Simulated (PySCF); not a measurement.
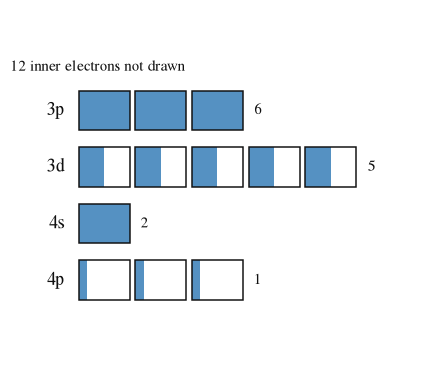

*The outer shells of the nominal configuration: a box for each of the 2l + 1 orbitals, shaded by the share of the shell that is filled, with the electron count at the right.*

Fe: atomic calculation

System: Fe, configuration 1s2 2s2 2p6 3s2 3p6 3d5 4s2 4p1, multiplicity 7.
Method: unrestricted HF, ANO-RCC-VTZP, spin-free X2C-1e, Gaussian nucleus (PySCF).

### Input file
```python
from pyscf import gto, scf, dft, mp, cc
import basis_set_exchange as bse
mol = gto.M(atom="Fe 0 0 0", charge=0, spin=6, symmetry="D2h",
            basis=gto.basis.parse(bse.get_basis("ANO-RCC-VTZP", elements=["Fe"], fmt="nwchem", header=False)),
            nucmod="G")
mf = scf.UHF(mol).sfx2c1e()
mf.irrep_nelec = {'Ag': (6, 4), 'B1g': (1, 0), 'B2g': (1, 0), 'B3g': (1, 0), 'B1u': (2, 2), 'B2u': (3, 2), 'B3u': (2, 2)}
mf.kernel()
```

The script is an equivalent of what the driver set up; the driver started from orbitals of its own, so the log can be shorter than this script's would be, and it computed the properties (radii, ⟨L²⟩, response) afterwards. It held the occupations shell by shell, which the script's counts by irreducible representation don't always enforce.

Launched within a batch (the task file carries these settings):
```bash
OMP_NUM_THREADS=1 python <driver script> TASK.json OUT
```

### Output (extracts)
```
damping factor = 0
level_shift factor = 0
DIIS = <class 'pyscf.scf.diis.CDIIS'>
diis_start_cycle = 1
diis_space = 10
diis_damp = 0
SCF conv_tol = 1e-09
SCF conv_tol_grad = None
number electrons alpha = 16  beta = 10
cycle= 1 E= -1271.22861767047  delta_E= -0.00356  |g|= 0.0204  |ddm|= 0.0894
cycle= 2 E= -1271.23000153098  delta_E= -0.00138  |g|= 0.0151  |ddm|= 0.0587
cycle= 3 E= -1271.23149482104  delta_E= -0.00149  |g|= 0.013  |ddm|= 0.0818
cycle= 4 E= -1271.23436961372  delta_E= -0.00287  |g|= 0.0129  |ddm|= 0.197
cycle= 5 E= -1271.23430392815  delta_E= 6.57e-05  |g|= 0.0142  |ddm|= 0.00453
cycle= 6 E= -1271.23794200915  delta_E= -0.00364  |g|= 0.0304  |ddm|= 0.322
cycle= 7 E= -1271.23759567029  delta_E= 0.000346  |g|= 0.0321  |ddm|= 0.0243
cycle= 8 E= -1271.23749030274  delta_E= 0.000105  |g|= 0.0317  |ddm|= 0.00901
cycle= 9 E= -1271.23733857127  delta_E= 0.000152  |g|= 0.0392  |ddm|= 0.00808
cycle= 10 E= -1271.23723222803  delta_E= 0.000106  |g|= 0.0371  |ddm|= 0.0131
[... 80 cycles left out ...]
cycle= 21 E= -1271.2367728725  delta_E= -0.000714  |g|= 0.0154  |ddm|= 0.0641
cycle= 22 E= -1271.23724324927  delta_E= -0.00047  |g|= 0.0116  |ddm|= 0.0389
cycle= 23 E= -1271.2359945073  delta_E= 0.00125  |g|= 0.0426  |ddm|= 0.0804
cycle= 24 E= -1271.23589023409  delta_E= 0.000104  |g|= 0.0319  |ddm|= 0.0213
cycle= 25 E= -1271.23572662563  delta_E= 0.000164  |g|= 0.03  |ddm|= 0.0162
cycle= 26 E= -1271.23490261034  delta_E= 0.000824  |g|= 0.0442  |ddm|= 0.051
cycle= 27 E= -1271.23652010292  delta_E= -0.00162  |g|= 0.0231  |ddm|= 0.112
cycle= 28 E= -1271.23719180788  delta_E= -0.000672  |g|= 0.0149  |ddm|= 0.0529
cycle= 29 E= -1271.23743575685  delta_E= -0.000244  |g|= 0.0128  |ddm|= 0.0198
cycle= 30 E= -1271.23745403455  delta_E= -1.83e-05  |g|= 0.0195  |ddm|= 0.00711
SCF not converged.
SCF energy = -1271.23745403455 after 30 cycles  <S^2> = 12.048713  2S+1 = 7.0139041
```

### What the run reported

- outcome: not converged
- total energy: −1271.2375 hartree
- ⟨S²⟩: 12.049
- ⟨L²⟩: 3.21
- SCF iterations: 100
- hardware: 1 CPU thread, shared host
- CPU time: 2.7 s (integrals apart)

### What went wrong

The run did not meet its convergence test in 100 iterations, so its last values are not results. This is not the ground configuration of the species. ⟨L²⟩ departs from that of the intended term, so the determinant mixes terms.
